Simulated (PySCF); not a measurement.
# NMR shielding calculation of C₃H₁₃BOPSi (charge +1)

System: C₃H₁₃BOPSi, charge +1, SMILES COCB(C)[PH2+][SiH3].
Method: GIAO PBE0/pcSseg-1 NMR shielding, non-relativistic, gas phase (PySCF 2.14.0).

The geometry comes from this level: GFN2-xTB. Figures and captions count atoms from 1; the log counts them from 0 in places.

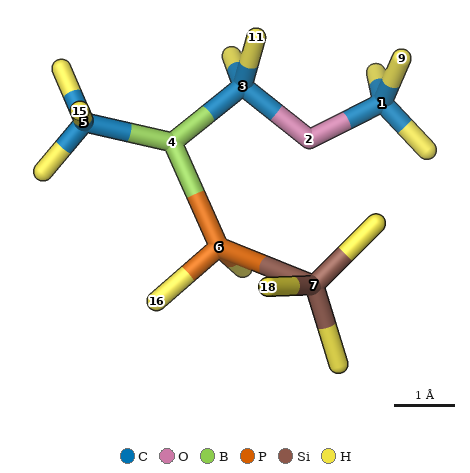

**Figure 1.** The input geometry (stick view, seen at a tilt; atoms are numbered from 1 in the order of the input). Bond lengths as drawn: B–C 1.55 to 1.57 Å, B–P 1.91 Å, C–H 1.09 to 1.10 Å, C–O 1.42 to 1.43 Å, H–P 1.37 to 1.39 Å, H–Si 1.46 Å and P–Si 2.29 Å.

Input file:
```
{"job": {"kind": "nmr", "xc": "PBE0", "basis": "pcSseg-1"}, "charge": 1, "multiplicity": 1}
C     -2.100816     1.628026    -0.106804
O     -0.996997     0.742793    -0.147365
C     -1.296156    -0.612163     0.193744
B      0.097782    -1.328945     0.096116
C      0.487267    -2.796434     0.389634
P      1.332091     0.036663    -0.418271
Si     1.953727     1.827628     0.870150
H     -1.737497     2.603790    -0.421625
H     -2.507493     1.695997     0.906617
H     -2.887776     1.297239    -0.790236
H     -1.748306    -0.659417     1.195615
H     -2.058703    -1.014014    -0.489631
H     -0.329621    -3.505287     0.276610
H      1.331706    -3.146627    -0.202585
H      0.810355    -2.882509     1.430980
H      2.514103    -0.591758    -0.787057
H      0.946330     0.464248    -1.662557
H      2.778790     1.190198     1.895660
H      0.710114     2.403516     1.365327
H      2.695950     2.657736    -0.075161
```

The first line tells a small driver script what to run in PySCF; the rest is the geometry in Å.

Launched with:
```bash
OMP_NUM_THREADS=1 python <driver script> task.json out
```

The program's output:
```
coarse grid: 16744 points
cycle   1  E = -852.1118809657  dE =  7.405e-01  |g| = 5.483e-01  |ddm| = 3.758e+00
cycle   2  E = -852.0705925082  dE =  4.129e-02  |g| = 7.325e-01  |ddm| = 1.034e+00
cycle   3  E = -852.1734431243  dE = -1.029e-01  |g| = 1.014e-01  |ddm| = 6.587e-01
cycle   4  E = -852.1751930205  dE = -1.750e-03  |g| = 3.178e-02  |ddm| = 9.681e-02
cycle   5  E = -852.1754319096  dE = -2.389e-04  |g| = 5.322e-03  |ddm| = 2.967e-02
cycle   6  E = -852.1754377378  dE = -5.828e-06  |g| = 1.032e-03  |ddm| = 5.082e-03
final grid: 149728 points
cycle   7  E = -852.2250107214  dE = -2.972e-05  |g| = 1.175e-02  |ddm| = 2.772e-02
cycle   8  E = -852.2249888852  dE =  2.184e-05  |g| = 1.626e-02  |ddm| = 1.730e-02
cycle   9  E = -852.2250377363  dE = -4.885e-05  |g| = 1.767e-03  |ddm| = 1.069e-02
cycle  10  E = -852.2250384006  dE = -6.643e-07  |g| = 1.310e-04  |ddm| = 1.617e-03
cycle  11  E = -852.2250384045  dE = -3.865e-09  |g| = 4.753e-05  |ddm| = 2.281e-04
cycle  12  E = -852.2250384051  dE = -5.873e-10  |g| = 1.053e-05  |ddm| = 6.850e-05
```

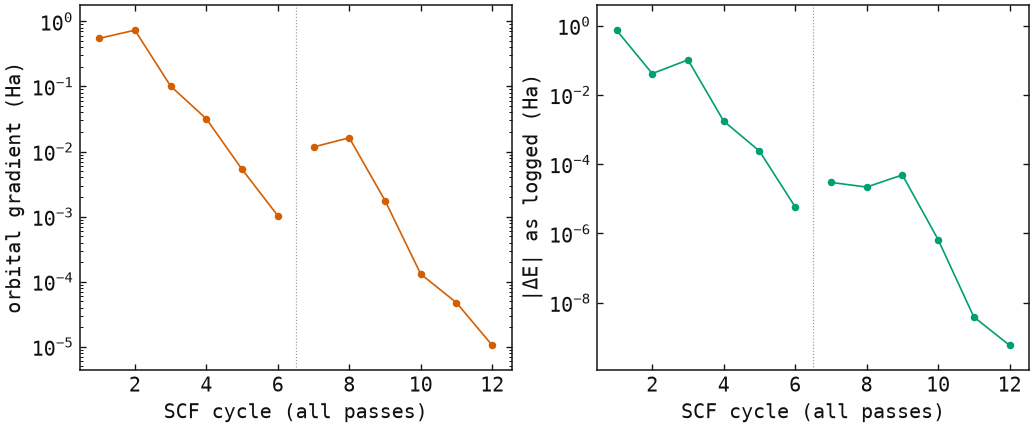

**Figure 2.** Convergence of the self-consistent field: orbital gradient and size of the energy change against the SCF cycle. The dotted line marks the change from a coarse to the final integration grid. The first 6 cycles use a coarse grid, the final grid takes over at cycle 7, and the field converges after 12 cycles in all.

```
converged SCF energy = -852.2250384051

GIAO shielding tensors (ppm)
atom      isotropic    diamagn.    paramagn.     s11        s22        s33       span
  0 C      123.517     244.017    -120.501     91.626     94.930    183.994     92.368
  1 O      297.428     407.648    -110.220    233.496    293.186    365.602    132.107
  2 C      108.349     253.631    -145.283     90.706     96.030    138.310     47.605
  3 B       -1.049     195.192    -196.241    -86.910    -13.330     97.092    184.002
  4 C      168.547     253.610     -85.063    134.037    178.528    193.077     59.041
  5 P      500.466     972.038    -471.572    454.590    505.276    541.531     86.941
  6 Si     416.636     879.368    -462.732    376.972    435.481    437.456     60.483
  7 H       27.743      29.903      -2.160     23.456     25.889     33.885     10.429
  8 H       28.104      29.223      -1.119     24.597     25.308     34.408      9.812
  9 H       28.011      28.806      -0.795     24.479     25.070     34.484     10.005
 10 H       27.656      32.190      -4.535     24.092     26.571     32.304      8.212
 11 H       27.536      31.714      -4.178     23.520     26.477     32.611      9.090
 12 H       29.193      28.577       0.617     25.198     27.592     34.790      9.593
 13 H       29.557      29.192       0.365     25.262     28.731     34.676      9.414
 14 H       30.168      28.763       1.405     26.535     27.389     36.582     10.047
 15 H       27.947      31.406      -3.459     23.470     24.675     35.697     12.228
 16 H       26.950      32.710      -5.760     21.518     26.228     33.104     11.586
 17 H       26.884      28.009      -1.125     23.012     25.199     32.441      9.429
 18 H       26.942      29.710      -2.767     22.138     27.261     31.429      9.291
 19 H       26.593      27.417      -0.825     23.027     24.356     32.395      9.368
```

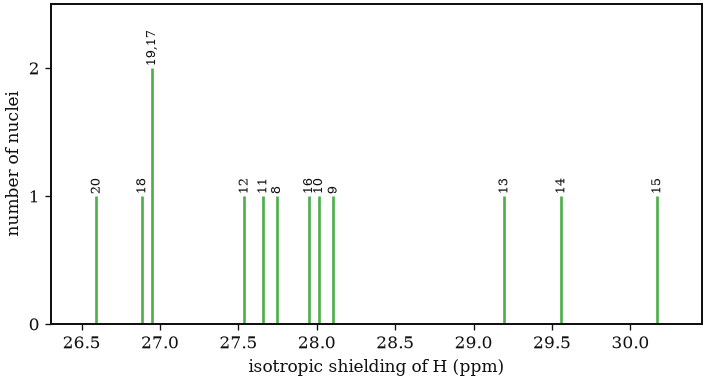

**Figure 3.** Isotropic shieldings of the hydrogen nuclei in this fixed geometry, labelled by atom number; shielding grows to the right, so chemical shift grows to the left. The least shielded is H20 (26.6 ppm), the most shielded H15 (30.2 ppm).

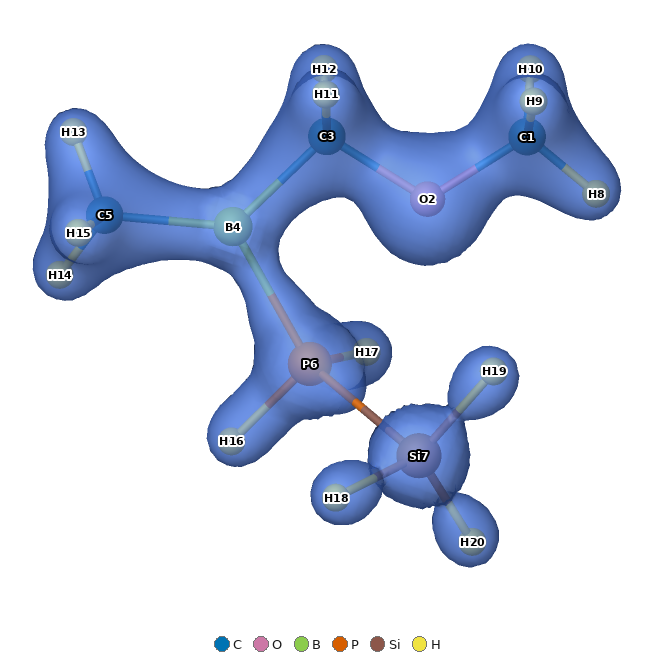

**Figure 4.** Isosurface of the electron density at 0.8 e/Å³ (blue), seen at a tilt. At this value the surface falls into two separate pieces. It is pinched off along the Si–P (2.29 Å) contacts. On the grid the lowest density along these lines, outside the cores, is 1.7 e/Å³ (C–O, 1.42 Å), 1.3 e/Å³ (C–B, 1.55 Å), 0.96 e/Å³ (B–P, 1.91 Å) and 0.55 e/Å³ (Si–P, 2.29 Å).

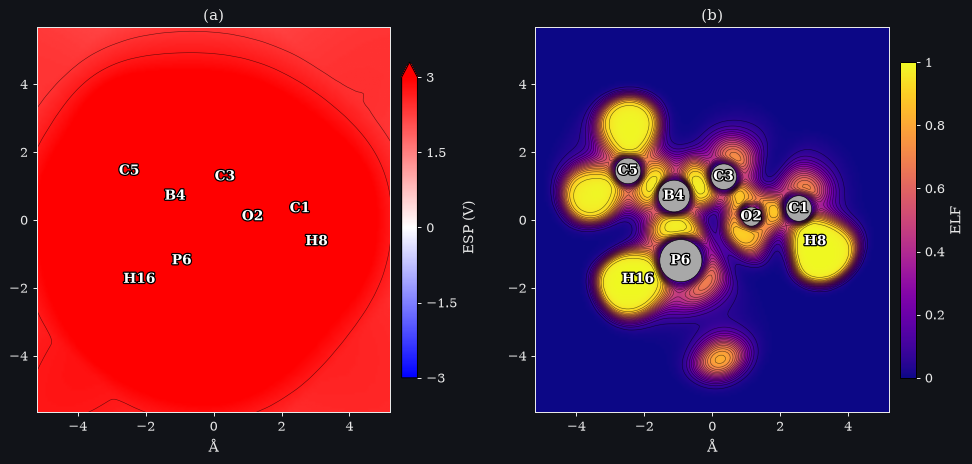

**Figure 5.** (a) molecular electrostatic potential; (b) ELF on the plane of atoms C1, O2 and C3. Grey discs, where drawn, cover atomic cores. Atoms in the plane: C, O, B, P and H. C–B (1.55 Å): the ELF peaks at about 0.95 between the atoms (a shared electron pair). B–P (1.91 Å): the ELF peaks at about 1 between the atoms, which marks a covalent bond. P–H (1.39 Å): the ELF climbs to about 1 towards the hydrogen. The potential has no marked negative region in this plane.

Results in brief:

```tsv
quantity	value
outcome	converged
total energy	−852.225038 hartree
HOMO	−11.75 eV
LUMO	−6.49 eV
isotropic shielding, C	108.3 to 168.5 ppm
isotropic shielding, O	297.4 ppm
isotropic shielding, B	−1.0 ppm
isotropic shielding, P	500.5 ppm
isotropic shielding, Si	416.6 ppm
hardware	1 CPU thread, shared host
wall time	35 s
peak memory	0.9 GiB
```

Hardware used: one thread of Arm Neoverse V2. The machine was shared with other jobs.
